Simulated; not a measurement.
# How bonds meet in B₂O₃ glass

A B₂O₃ glass at 1.93 g/cm³. The cell comes from a melt at 3000 K, run with Guillot and Sator's pair potential (2007) with the boron terms of Wang and co-workers (2018) and cooled to 300 K at 50 K/ps. After that the atoms were relaxed with PBE in the fixed cell.

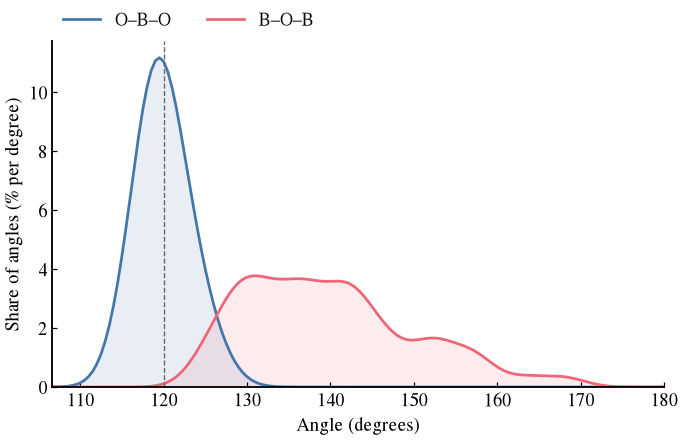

The O–B–O angles average 120.0° with a standard deviation of 2.6°; every B atom has three neighbours, and a flat triangle has 120.0° (dashed). The B–O–B angles average 140.0° with a standard deviation of 10.2°. The order is thus within the units; the joints between them vary far more. Real B₂O₃ glass holds many flat rings of three boron atoms (boroxol rings); in this cell there are none. The curves are smoothed by 2.5°.

Values given without a source come from calculations.

Cost of the run (relaxation of atoms, PBE, B2O3, 90 atoms, k-mesh 1×1×1, cutoff 420 eV): 81 s of wall time on 4 threads of Intel Xeon 6975P-C (Granite Rapids), shared host.
